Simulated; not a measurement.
# CH13O3Si4···F: what the fields show

Input file:

```
crystal:
  periodic: [false, false, false]
  atoms:
    - {symbol: Si, position_ang: [-0.049776, 0.162112, 0.426411]}
    - {symbol: O, position_ang: [1.145179, -0.723233, -0.650314]}
    - {symbol: Si, position_ang: [2.712153, -1.333977, -0.614195]}
    - {symbol: O, position_ang: [-0.227476, 1.752828, 0.130134]}
    - {symbol: Si, position_ang: [-0.949843, 2.661964, -1.039187]}
    - {symbol: O, position_ang: [-1.287158, -0.730295, 0.993087]}
    - {symbol: Si, position_ang: [-2.661378, -1.382146, 0.358347]}
    - {symbol: C, position_ang: [1.094877, 0.185778, 1.898716]}
    - {symbol: H, position_ang: [0.428269, -0.681490, -1.415383]}
    - {symbol: F, position_ang: [-0.816911, -0.138184, -1.377323]}
    - {symbol: H, position_ang: [2.787313, -2.362451, 0.444069]}
    - {symbol: H, position_ang: [2.938191, -1.917220, -1.954292]}
    - {symbol: H, position_ang: [3.644660, -0.219543, -0.345244]}
    - {symbol: H, position_ang: [-0.227045, 2.538929, -2.330154]}
    - {symbol: H, position_ang: [-2.377026, 2.300871, -1.215641]}
    - {symbol: H, position_ang: [-0.860113, 4.071409, -0.578491]}
    - {symbol: H, position_ang: [-3.500702, -0.359182, -0.310006]}
    - {symbol: H, position_ang: [-3.414131, -1.951566, 1.505657]}
    - {symbol: H, position_ang: [-2.340041, -2.479626, -0.588649]}
    - {symbol: H, position_ang: [2.018270, 0.735254, 1.695438]}
    - {symbol: H, position_ang: [1.348734, -0.821569, 2.239696]}
    - {symbol: H, position_ang: [0.593854, 0.691536, 2.727124]}
basis:
  gaussian: {orbitals: def2-TZVPP}
hamiltonian: {xc: pbe0, dispersion: d4}
output: {orbitals: {seedname: orbitals}}
```

Run with:

```sh
dft run in.yaml --threads 5 --pin off --events-out ev --progress --plain --max-ram 66560MiB --backend cuda --devices 0, --max-vram 37GiB
```

A transition-state structure; geometry: PBE0-D4/def2-TZVP.

These are results of RKS PBE0-D4/def2-TZVPP, not measurements.

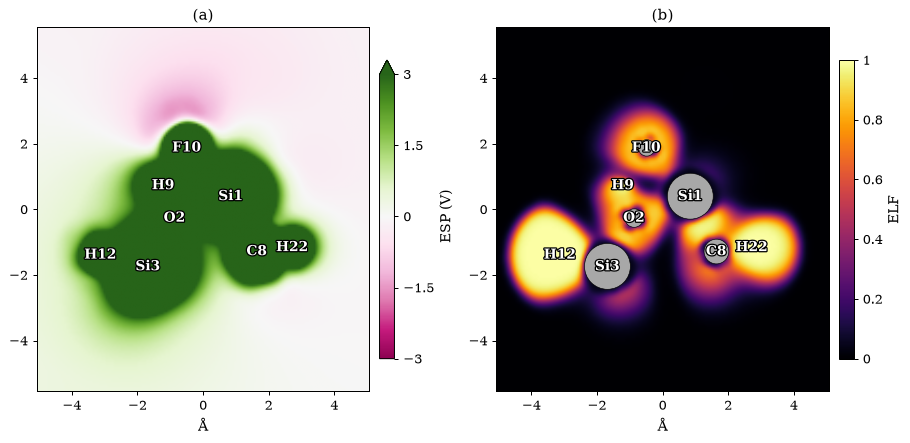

Figure 1. (a) electrostatic potential; (b) electron localisation function on the plane of atoms Si1, O2 and H9. Grey discs cover the atomic cores in the ELF map.

Question: What do the fields say about this system?

Answer: The plane passes through Si, O, C, H and F nuclei.
F10···H9 (1.36 Å): the ELF dips to about 0.35 between them.
C–Si (1.87 Å): the ELF peaks at about 0.95 between the atoms (a shared electron pair).
O–H (1.05 Å): the ELF climbs to about 0.95 towards the hydrogen, as it does in any bond to H: a covalent bond by its length.
Si–O (1.68 Å): the ELF peaks at about 0.90 between the atoms; a polar covalent bond.
Si–O (1.84 Å): the ELF peaks at about 0.85 between the atoms, as expected for a shared but strongly polarised pair.
Outside the dense part of the complex the potential is most negative (−1.5 V) near F10.

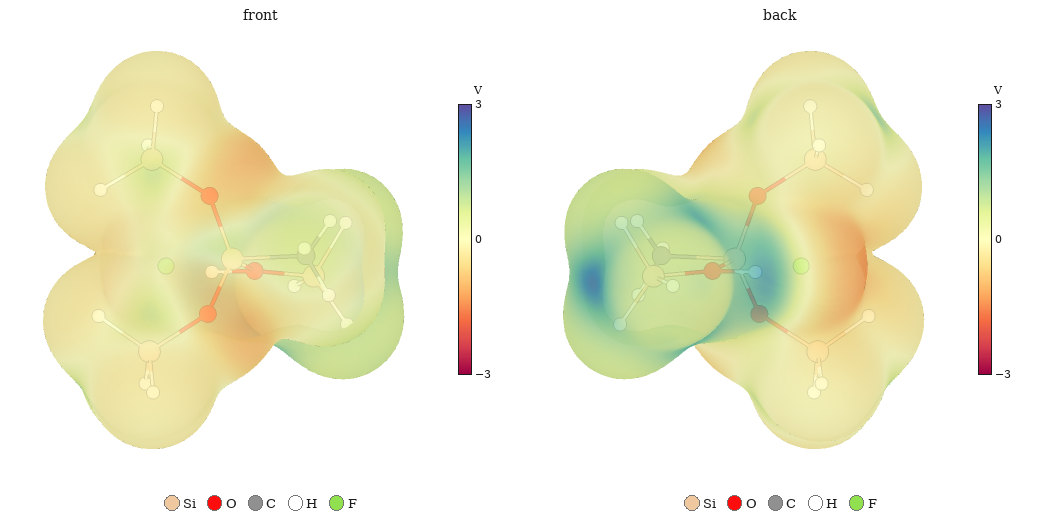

Figure 2. The electrostatic potential painted on the density surface at 0.002 e/bohr³, seen from the front and from behind; the colour scale runs from red (negative) to blue (positive).

Question: Which sites attract a positive test charge, and which a negative one?

Answer: A positive charge is drawn to the negative regions and a negative charge to the positive ones. The most negative region (about −1.3 V, or −30 kcal/mol for a unit charge) lies over F10, the most positive (about +2.2 V, or +51 kcal/mol for a unit charge) over Si3 and H9.

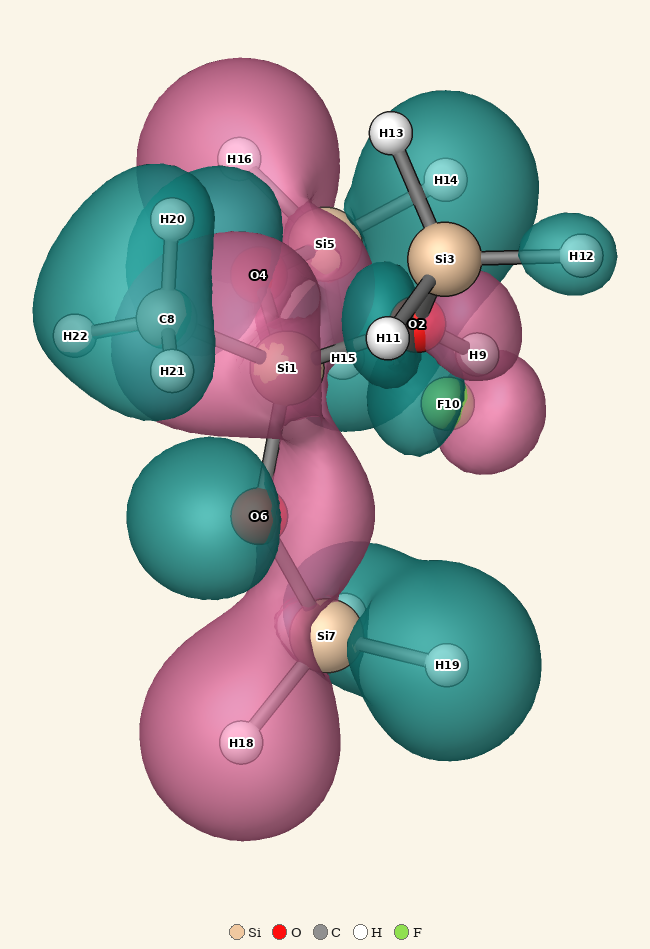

Figure 3. The HOMO−1 at ±0.05 Å⁻³ᐟ² (teal and pink are the two phases), seen at an oblique angle.

Question: Where does this orbital lie, and at what energy?

Answer: By Hirshfeld shares it lies mainly on O4 (about 15 %), O6 (about 15 %), C8 (about 10 %), Si5 (about 10 %), Si7 (about 10 %) and Si1 (about 5 %). Its energy is −8.70 eV.

Run time: the PBE0-D4/def2-TZVPP run behind this (22 atoms in its input) took 19 s (wall time) on one NVIDIA H100 GPU, with 5 threads of AMD EPYC 7R13. The host and GPU were shared, and the program was a development build.
